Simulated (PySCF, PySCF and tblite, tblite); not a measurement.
# C₇H₈O₂: conformers and averaged spectra, part 4 of 4

PySCF and tblite. Atoms count from 0. The steps go on from the part before.

## Step 16: Single-point energy, conformer 6: PBE0/def2-SVP in tetrahydrofuran

What the job is given:

```
{"job": {"xc": "PBE0", "basis": "def2-SVP", "solvent": "tetrahydrofuran", "kind": "sp"}, "charge": 0, "multiplicity": 1}
C     -1.678451    -0.809176    -2.032931
C     -1.243321    -0.079264    -1.016445
C     -0.024769    -0.362675    -0.252741
C      0.406247    -1.605300    -0.021206
C      0.707581     0.802952     0.263424
C      0.694103     2.013130    -0.282415
O      1.529604     0.591390     1.382974
C      0.971999     0.158432     2.503632
O     -0.186174    -0.039920     2.710638
H     -2.591420    -0.569815    -2.550429
H     -1.134173    -1.665520    -2.394374
H     -1.797836     0.791648    -0.694474
H     -0.139010    -2.461246    -0.376051
H      1.308274    -1.805302     0.532728
H      1.261016     2.821269     0.144137
H      0.136159     2.211343    -1.178133
H      1.773172     0.020084     3.251756
```

Output:

```text
coarse grid: 14736 points
cycle   1  E = -420.9187637440  dE =  1.459e+00  |g| = 8.686e-01  |ddm| = 4.558e+00
cycle   2  E = -420.6413201823  dE =  2.774e-01  |g| = 1.480e+00  |ddm| = 1.814e+00
cycle   3  E = -421.0616706572  dE = -4.204e-01  |g| = 2.275e-01  |ddm| = 1.266e+00
cycle   4  E = -421.0712790258  dE = -9.608e-03  |g| = 7.297e-02  |ddm| = 2.279e-01
cycle   5  E = -421.0721526924  dE = -8.737e-04  |g| = 1.938e-02  |ddm| = 5.950e-02
cycle   6  E = -421.0722405420  dE = -8.785e-05  |g| = 4.333e-03  |ddm| = 2.238e-02
cycle   7  E = -421.0722441668  dE = -3.625e-06  |g| = 2.015e-03  |ddm| = 5.774e-03
final grid: 143848 points
cycle   8  E = -421.1464468616  dE = -2.943e-05  |g| = 1.186e-02  |ddm| = 4.057e-02
cycle   9  E = -421.1464159623  dE =  3.090e-05  |g| = 1.737e-02  |ddm| = 2.588e-02
cycle  10  E = -421.1464769135  dE = -6.095e-05  |g| = 1.985e-03  |ddm| = 1.510e-02
cycle  11  E = -421.1464777808  dE = -8.674e-07  |g| = 4.525e-04  |ddm| = 1.830e-03
cycle  12  E = -421.1464778191  dE = -3.829e-08  |g| = 1.171e-04  |ddm| = 4.502e-04
cycle  13  E = -421.1464778216  dE = -2.507e-09  |g| = 4.153e-05  |ddm| = 1.343e-04
cycle  14  E = -421.1464778220  dE = -3.779e-10  |g| = 1.410e-05  |ddm| = 5.134e-05
converged SCF energy = -421.1464778220
```

Run time: 13 s. Hardware: 1 thread of Intel Xeon Platinum 8488C, shared host; peak memory 0.67 GiB.

Key values: HOMO -6.76 eV, LUMO -1.25 eV; dipole 1.96 D.

## Step 17: The ensemble: properties at KT2/pcSseg-1 in tetrahydrofuran

What the job is given:

```
{"job": {"study": "conf", "smiles": "C=CC(=C)C(=C)OC=O", "search": {"seed": 9708, "n_embed": 200, "ff_keep": 26, "window": 3.0, "nmax": 10, "temps": [250, 273.15, 298.15, 323.15, 373.15], "t_ref": 298.15, "order": 0.002}, "level": {"nmr": {"xc": "KT2", "basis": "pcSseg-1", "solvent": "tetrahydrofuran"}, "sp": {"xc": "PBE0", "basis": "def2-SVP", "solvent": "tetrahydrofuran"}}, "kind": "conf"}, "charge": 0, "multiplicity": 1}
C      2.320702    -0.441007    -1.651760
C      1.198356     0.173418    -1.308711
C      0.652051     0.204352     0.052157
C      1.436955     0.258837     1.131758
C     -0.813710     0.194770     0.179724
C     -1.653587    -0.215947    -0.764964
O     -1.255022     0.690656     1.412663
C     -2.279474     0.154212     2.055419
O     -2.946647    -0.783855     1.740944
H      2.692148    -0.418593    -2.661807
H      2.903383    -1.001017    -0.939911
H      0.621323     0.703459    -2.054480
H      2.508342     0.287893     1.042527
H      1.031307     0.285423     2.127937
H     -2.718951    -0.211169    -0.624988
H     -1.282660    -0.597008    -1.698074
H     -2.421514     0.727606     2.990072
```

Output:

```text
conformer  sym    E(xTB)   E(DFT)   G(298.15 K)  weight  dipole/D
    1     C1      0.000    0.036    0.190   0.1772    1.796
    2     C1      0.691    0.851    0.476   0.1094    2.301
    3     C1      0.635    0.164    0.122   0.1987    2.270
    4     C1      0.623    1.066    1.066   0.0404    2.203
    5     C1      0.684    0.000    0.000   0.2441    2.202
    6     C1      0.952    0.013    0.034   0.2303    1.964

mean shielding (ppm) by class
class atoms           250 K   273.15 K   298.15 K   323.15 K   373.15 K
  0 C  0             69.607     69.578     69.549     69.522     69.475
  1 C  1             51.648     51.618     51.588      51.56     51.509
  2 C  2             43.697     43.683     43.671     43.661     43.647
  3 C  3             71.621     71.564     71.511     71.465     71.391
  4 C  4             32.703     32.783     32.864     32.937     33.068
  5 C  5             82.247     82.192     82.138     82.088     82.003
  6 O  6             70.519     70.552     70.587     70.619     70.677
  7 C  7             30.669     30.658     30.648     30.639     30.624
  8 O  8            -75.135      -75.0    -74.871    -74.756    -74.562
  9 H  9             26.124     26.121     26.118     26.116     26.111
 10 H  10            25.857     25.856     25.854     25.853     25.849
 11 H  11            25.055     25.053     25.051     25.049     25.045
 12 H  12            25.971     25.975     25.978     25.982     25.987
 13 H  13            26.048     26.046     26.044     26.042     26.038
 14 H  14            26.069     26.057     26.045     26.034     26.014
 15 H  15            26.099     26.095     26.091     26.087     26.081
 16 H  16            23.353      23.35     23.346     23.343     23.338
```

The search (ETKDG, MMFF94s, GFN2-xTB) embedded 200 structures, kept 6 distinct ones after the force field and 6 after xTB; 6 were carried on (window 3.0 kcal/mol at the search's own energies). Energies: PBE0/def2-SVP in tetrahydrofuran with D3(BJ).

Conformer by conformer (298 K):

```tsv
no.	group	mirror pair	ΔE xTB	ΔE DFT	ΔG	weight (%)	μ (D)	C0–C1–C2–C3 (°)	C1–C2–C4–O6 (°)	C2–C4–O6–C7 (°)	C4–O6–C7–O8 (°)	A, B, C (GHz)
1	C1	yes	0.00	0.04	0.19	17.7	1.80	164	-49	-35	-3	1.84, 1.71, 1.40
2	C1	yes	0.69	0.85	0.48	10.9	2.30	160	139	155	-1	3.32, 1.06, 0.87
3	C1	yes	0.64	0.16	0.12	19.9	2.27	162	-55	141	-2	2.59, 1.33, 1.02
4	C1	yes	0.62	1.07	1.07	4.0	2.20	159	142	-142	1	2.74, 1.18, 0.95
5	C1	yes	0.68	0.00	0.00	24.4	2.20	35	-159	-141	1	4.02, 0.94, 0.81
6	C1	yes	0.95	0.01	0.03	23.0	1.96	-34	156	-60	-3	2.78, 1.20, 1.01
```

Energies in kcal/mol. ΔG holds xTB vibrations and rotation, symmetry numbers and mirror pairs.

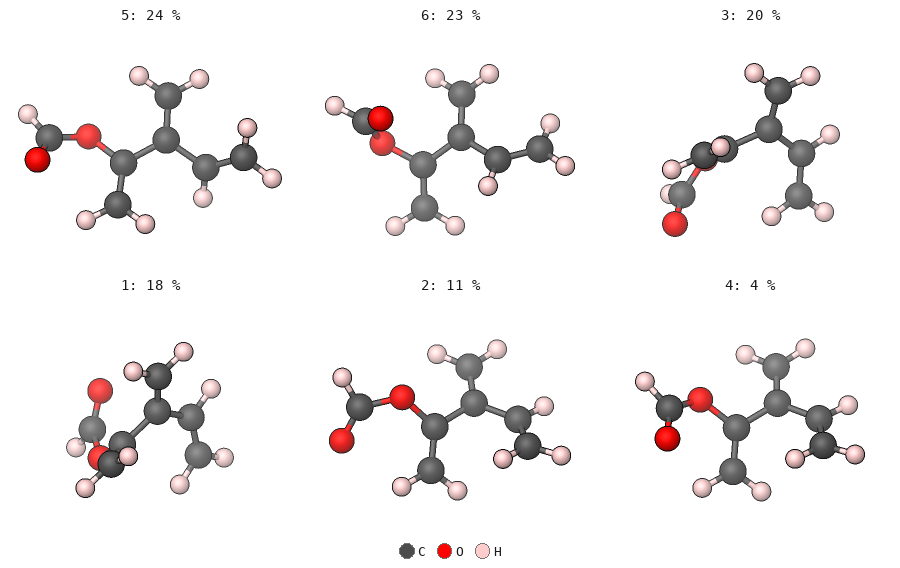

The conformers with their weights.

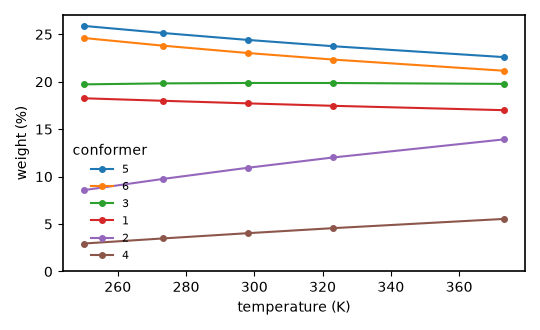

Weights against temperature.

Other ways of weighting, at the same temperature:

```tsv
scheme	5	6	3	1	2	4	mean μ (D)
DFT free energy	24	23	20	18	11	4	2.10
DFT energy, symmetry counted	24	24	19	23	6	4	2.07
DFT energy alone	24	24	19	23	6	4	2.07
xTB energy, symmetry counted	13	8	14	40	12	14	2.04
xTB free energy	12	7	14	30	23	14	2.10
lowest conformer only	100	0	0	0	0	0	2.20
equal weights	17	17	17	17	17	17	2.12
conformers found from three starts alone	0	0	0	0	0	100	2.20
```

Shifts against references run at the same level (1H TMS 31.60, 13C TMS 186.3 ppm of shielding), by class of atoms, at 298 K:

```tsv
atoms	environment	no. 5	no. 6	no. 3	average
C7	ester carbonyl carbon	155.7	155.9	156.6	155.7
C4	alkene carbon bearing oxygen	150.7	156.9	152.8	153.4
C2	fully substituted alkene carbon	141.2	140.6	144.1	142.6
C1	alkene CH	133.9	134.8	134.1	134.7
C0	terminal =CH2 carbon	116.6	116.5	117.7	116.8
C3	terminal =CH2 carbon	110.7	112.2	120.0	114.8
C5	β carbon of an enol-ether or enamine type C=C	103.6	103.2	106.7	104.2
H16	hydrogen on an ester carbonyl carbon	8.40	8.16	8.35	8.25
H11	hydrogen on an alkene CH	6.54	6.55	6.49	6.55
H10	hydrogen on a terminal =CH2 carbon	5.97	5.98	5.31	5.75
H12	hydrogen on a terminal =CH2 carbon	5.78	5.81	5.46	5.62
H13	hydrogen on a terminal =CH2 carbon	5.62	5.27	5.70	5.56
H14	hydrogen on a β carbon of an enol-ether or enamine type C=C	5.67	5.36	5.47	5.56
H15	hydrogen on a β carbon of an enol-ether or enamine type C=C	5.62	5.27	5.80	5.51
H9	hydrogen on a terminal =CH2 carbon	5.46	5.46	5.54	5.48
O8	ester carbonyl oxygen	-65.6 (σ)	-88.3 (σ)	-64.9 (σ)	-74.9 (σ)
O6	ester alkoxy oxygen	76.7 (σ)	65.9 (σ)	68.2 (σ)	70.6 (σ)
```

Effective distances for nuclear Overhauser effects, ⟨r⁻⁶⟩^(−1/6) over all pairs of two classes (Å): H9···H10 1.83; H12···H13 1.83; H14···H15 1.84; H9···H11 2.43; H11···H12 2.67; H11···H15 2.68; H10···H12 2.70; H10···H11 3.06.

## Step 18: Outcome

This closing draws on all 4 parts.

| quantity | value |
| --- | --- |
| conformers | 6; the first in weight is no. 5 (C1), 24 % at 298 K |
| root-mean-square dipole | 2.11 D |
| averaged 13C shifts (KT2/pcSseg-1 in tetrahydrofuran) | 155.7, 153.4, 142.6, 134.7, 116.8, 114.8, 104.2 ppm |
| averaged 1H shifts (KT2/pcSseg-1 in tetrahydrofuran) | 8.25, 6.55, 5.75, 5.62, 5.56, 5.56, 5.51, 5.48 ppm |

**Reading.** Conformer 5 leads with 24 % at 298 K, and its share goes from 26 % at 250 K to 23 % at 373 K. Among conformers over 5 %, H14 differs by 1.14 ppm, while the average moves by 0.05 ppm from 250 to 373 K.
